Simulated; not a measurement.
# N on the O site, ionised in ZnO: vibrations of the impurity

Aim: the local vibrational modes of N on the O site, ionised in ZnO, and how they hang on mass.

Calculated with an electronic-structure code; DFT LDA, scalar-relativistic, plane waves, PAW; PAW set soft_1.

## (1) The host crystal

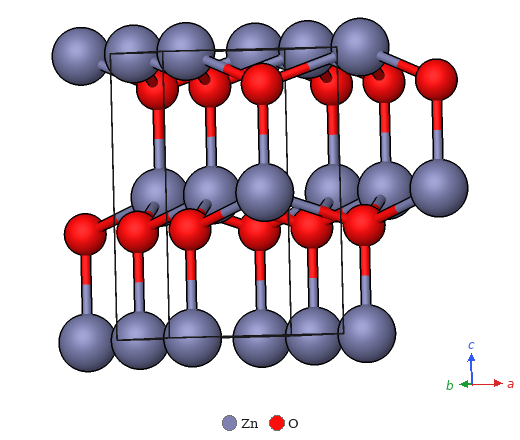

The cell as given, slightly off an axis (zinc blue, oxygen red). 2×3×1 cells are drawn. Some periodic images of atoms are drawn too.

Coordinates:

```cif
data_structure
_symmetry_space_group_name_H-M 'P6_3mc'
_symmetry_Int_Tables_number 186
_cell_length_a 3.2500
_cell_length_b 3.2500
_cell_length_c 5.2100
_cell_angle_alpha 90.000
_cell_angle_beta 90.000
_cell_angle_gamma 120.000
_cell_volume 47.66
loop_
_atom_site_label
_atom_site_type_symbol
_atom_site_symmetry_multiplicity
_atom_site_Wyckoff_symbol
_atom_site_fract_x
_atom_site_fract_y
_atom_site_fract_z
_atom_site_occupancy
Zn1 Zn 2 b 0.33333 0.66667 0.00000 1
O1 O 2 b 0.33333 0.66667 0.37800 1
```

## (2) Relaxation of the host

The host crystal is relaxed at the same level, and its lengths set those of the cells that follow.

input.yaml reads:

```yaml
crystal:
  lattice:
    - [3.25, 0.0, 0.0]
    - [-1.625, 2.8145825623, 0.0]
    - [0.0, 0.0, 5.21]
  atoms:
    - { symbol: Zn, position: [0.3333333333, 0.6666666667, 0.0] }
    - { symbol: Zn, position: [0.6666666667, 0.3333333333, 0.5] }
    - { symbol: O, position: [0.3333333333, 0.6666666667, 0.378] }
    - { symbol: O, position: [0.6666666667, 0.3333333333, 0.878] }
kpoints:
  mp_grid: { grid: [12, 12, 6] }
hamiltonian:
  xc: lda
  pseudopotentials: { kind: paw, paw: { folder: soft_1 }, xc_functional: pbe }
scf:
  occupations: { method: gaussian, width: 0.02 }
output:
  forces: true
  stress: true
  eigenvalues: true
relax:
  adjacent_minimum: "off"
  f_tol: 0.002
  max_steps: 60
  cell: { stress_tol: 0.02 }
```

Command:

```
> dft run input.yaml --threads 16 --pin off --max-ram 40960MiB --backend cpu --events-out ev --progress --plain --runs-dir out
```

Numbers of over 12 decimals in the logs are rounded to 6 here.

What it wrote:

```text
The last accepted step is kept in <dir> (removed where the run ends without a failure and the disk answers)
Engine: dft, aarch64-unknown-linux-gnu
Pseudopotentials: kind: paw
Pseudopotential: Zn, paw, valence charge 12, recommended cutoff 420 eV (normal), soft_1/Zn.paw
Pseudopotential: O, paw, valence charge 6, recommended cutoff 420 eV (normal), soft_1/O.paw
Functional definition: SPW92
[...]
cell:  # Å, volume = 45.3346 Å³
    - [3.187225, 0.0, -1.4457890772078625e-17]
    - [-1.593612, 2.760217, 7.228945386039317e-18]
    - [-2.317711105308368e-17, 0, 5.153160]
  atoms:
    - { symbol: Zn, position: [0.333333, 0.666667, -0.000204346] }
    - { symbol: Zn, position: [0.666667, 0.333333, 0.499796] }
    - { symbol: O, position: [0.333333, 0.666667, 0.378204] }
    - { symbol: O, position: [0.666667, 0.333333, 0.878204] }
[key lines of the parts left out:]
SCF converged after 8 iterations
Free energy (F): -7603.955547 eV
Fermi energy:    7.883893 eV
P = ⅓ Tr σ = -0.0052 GPa (-0.052 kbar)
```

Run time: 11 s. Hardware: 16 threads of Arm Neoverse N1, shared host; peak memory 0.64 GiB.

The steps of the relaxation:

```
step  energy less that of the first step (eV)  largest force component (eV/Å)  pressure (GPa)  volume (Å³)
   1                                   0.0000                          0.0793           -7.19        47.66
   2                                  -0.0467                          0.0620           -3.55        46.44
   3                                  -0.0634                          0.0112            0.34        45.30
   4                                  -0.0631                          0.0099            0.00        45.40
   5                                  -0.0631                          0.0049            0.00        45.39
   6                                  -0.0631                          0.0001            0.00        45.39
  7*                                  -0.0566                          0.0003           -0.21        45.39
   8                                  -0.0569                          0.0004            0.00        45.33
  9*                                  -0.0567                          0.0003           -0.01        45.33
```

Relaxation steps marked * repeat the geometry before them on a plane-wave basis chosen anew for their cell, so energy and pressure can jump there.

Forces are held to the 12 operations that the run works with; a distortion that breaks them can't arise in this run.

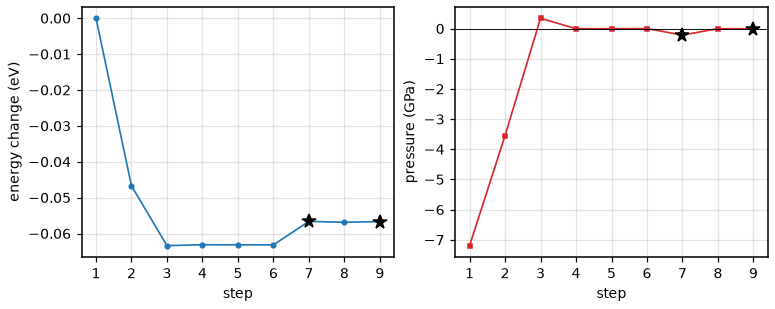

Energy and pressure along the relaxation. Stars mark steps on a basis chosen anew.

```
conventional cell, symmetrised  before  after  change
                         a (Å)   3.250  3.187  -1.9 %
                         b (Å)   3.250  3.187  -1.9 %
                         c (Å)   5.210  5.153  -1.1 %
              volume (Å³/atom)   11.91  11.33  -4.9 %
```

The relaxed structure:

```xyz
4
Lattice="3.1872 0.0000 0.0000 -1.5936 2.7602 0.0000 0.0000 0.0000 5.1532" Properties=species:S:1:pos:R:3 pbc="T T T"
Zn    0.0000    1.8401   -0.0011
Zn    1.5936    0.9201    2.5755
O     0.0000    1.8401    1.9489
O     1.5936    0.9201    4.5255
```

Numbers from this step:

```yaml
pressure: -0.005208 GPa
gap_on_the_k_mesh: 0.7938 eV
volume_per_atom: 11.33 Å³
```

The largest force component left is 0.35 meV/Å.

[end of part 1 of 3]

[Logs are printed without paths, hosts, clocks, repeated set-up lines and the standing remarks that a program may print on its own settings, such as how far it seeks lower states.]

[Hosts, paths, dates, database ids (printed as entryN), source tags and the programs' standing remarks are cut or masked in the printed files.]
